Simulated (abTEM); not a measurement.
# Electron beams through PdTe₂ along [210]

PdTe₂ in the trigonal space group P3̄m1, a = 4.097 Å and c = 5.225 Å. A parallel beam of 200 keV electrons enters along [210]; the intensities behind ever thicker crystals come from a multislice simulation (abTEM), averaged over 3 snapshots of vibrating atoms. Each diffracted beam stands for itself alone; its equivalents by symmetry are as strong.

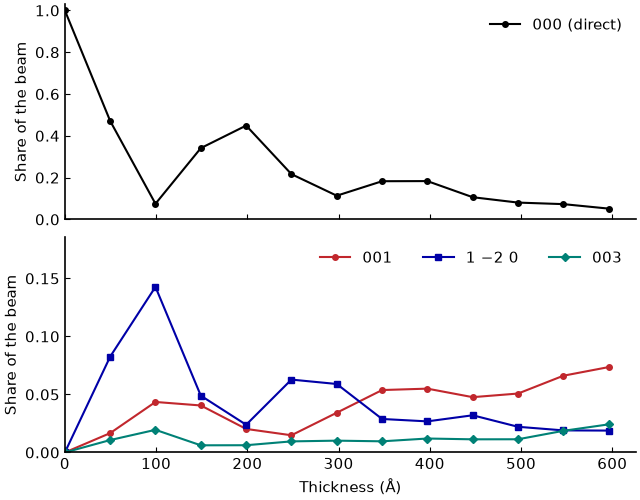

The direct beam falls to 7 % near 99 Å and is back at 45 % near 199 Å. This swing comes from repeated scattering: what leaves the direct beam returns to it further down. The strongest diffracted beam, 1 −2 0, reaches 14.3 % at 99 Å. The potential includes the change by bonding. With free atoms instead, the largest difference among the thicknesses shown is on 000 at 348 Å: 16.8 instead of 18.3 %. The points lie 50 Å apart, so quicker swings would not show.

Measured cost: 67 s on 1 thread of Intel Xeon at 2.80GHz (Skylake/Cascade Lake), shared host (abTEM, diffraction pattern, Te2Pd).
